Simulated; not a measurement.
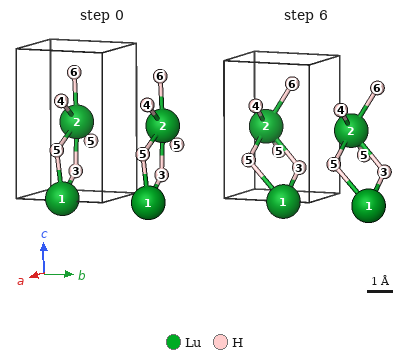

The structure of solid LuH2 (a generated structure, set up in P1) (coarse preliminary run) before (left) and after (right) a relaxation, at one scale.

The picture is a ball-and-stick view of the cell of the calculation, repeated 1 × 2 × 1 with one cell outlined, seen slightly off an axis.

Computed with DFT PBE, scalar-relativistic, plane waves, PAW.

Input
```yaml
crystal:
  lattice:
    - [-1.8668900133, 3.247206653, 0.0146225456]
    - [-0.0077325717, 0.0135051219, 3.7908386035]
    - [5.321420924, 3.0859821007, 9.10697e-05]
  atoms:
    - { symbol: Lu, position: [0.9696707263, 0.5222741949, 0.0117418893] }
    - { symbol: Lu, position: [0.5074697834, 0.5070626181, 0.4950299367] }
    - { symbol: H, position: [0.5035172136, 0.4918770535, 0.1663164346] }
    - { symbol: H, position: [0.9839412267, 0.5186173053, 0.6652760756] }
    - { symbol: H, position: [1.0021428089, 0.4710144722, 0.3354448326] }
    - { symbol: H, position: [0.5332582411, 0.489154356, 0.8261908311] }
basis:
  ecutwfc: 420
kpoints:
  mp_grid: { grid: [6, 6, 4] }
hamiltonian:
  xc: pbe
scf:
  occupations: { method: gaussian, width: 0.2 }
  lower_state_search: "off"
output:
  forces: true
  stress: true
  eigenvalues: true
relax:
  adjacent_minimum: "off"
  f_tol: 0.025
  max_steps: 60
  cell: { stress_tol: 0.25 }
```

Launched with:
```bash
dft run input.yaml --threads 1 --pin off --max-ram 2048MiB --backend cpu --events-out ev --progress --plain --runs-dir out
```

Summarise the run.

Answer. The run was cut off at its time limit before the relaxation converged, so the last structure is only a point on the way. H3 moves most relative to the cell: 0.83 Å roughly along [0 3 1]. By element the largest moves are H 0.83 Å, Lu 0.72 Å. Cell: a 3.746 → 3.519 Å (−6.0 %), b 3.791 → 3.785 Å (−0.2 %), c 6.151 → 5.651 Å (−8.1 %), α 90.0° → 90.1°, β 89.8° → 90.1°, γ 89.5° → 87.2°. Volume −13.9 %. Some distances before and after: Lu1–H6 2.398 → 2.032 Å, Lu1–H5 2.005 → 2.239 Å, Lu1–Lu1 3.746 → 3.519 Å, Lu1–Lu2 3.435 → 3.645 Å. Among the angles between lasting bonds that change: H3–Lu2–H6 175.8° → 105.9°, H4–Lu1–H5 172.3° → 102.7°, H5–Lu1–H6 127.8° → 104.7°. The space group stays P1 (No. 1). Over 6 geometry steps the energy falls by 274 meV per atom. Largest force component: 1.3 eV/Å at the start, 0.64 eV/Å at the end. The pressure goes from −1.15 to −3.64 GPa. Cost: 9.6 min on 1 thread of Arm Neoverse N1, on a shared host, peak memory 0.44 GiB.
